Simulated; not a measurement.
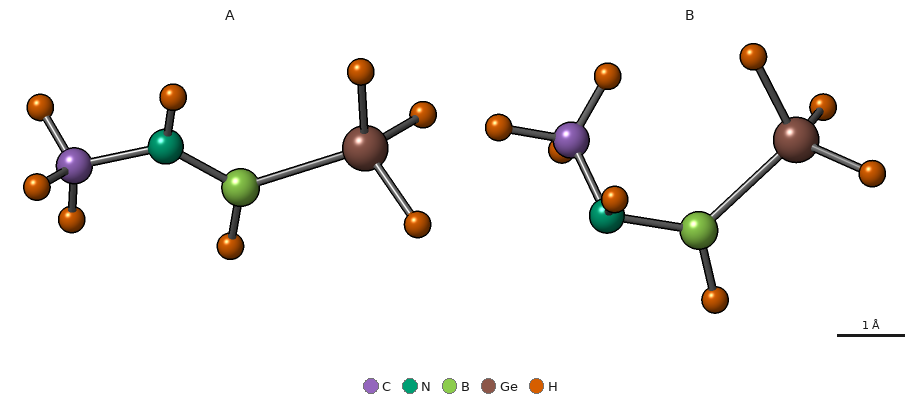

Two geometries of CH8BGeN, drawn at one scale. One is the start of a relaxation, the other its converged end. The picture is a ball-and-stick view, seen face on.

All numbers below come from RKS PBE0-D4/def2-SVP. Set-up: no spin polarisation; force threshold 0.015 eV/Å; at most 40 steps.

Question: Which one is relaxed?

Answer: Structure A is the relaxed one. The run was meant to prepare an end point of a later path (torsion) calculation, from a guessed geometry; whether the relaxed structure still is that end point isn't judged here. Over 15 geometry steps the energy falls by 45.5 kcal/mol. Largest force component: 2.6 eV/Å at the start, 0.012 eV/Å at the end. The atom that moves furthest after the best rigid fit is an H atom (1.78 Å). By element the largest moves are H 1.78 Å, N 1.12 Å, B 0.70 Å, C 0.68 Å, Ge 0.51 Å. Among the contacts that change: B–N 1.504 → 1.387 Å, C–H 1.176 → 1.103 Å, B–Ge 2.007 → 2.063 Å, Ge–H 1.493 → 1.545 Å. Among the angles between lasting bonds that change: C–N–B 107.8° → 127.2°, B–N–H 106.2° → 119.2°, H–Ge–H 113.6° → 106.4°.

The PBE0-D4/def2-SVP relaxation behind this (12 atoms in its input) took 48 s of wall time on 2 threads of Intel Xeon Platinum 8488C (Sapphire Rapids), with a peak memory of 0.29 GiB. The host was shared, so the time is rough. The program was a development build.
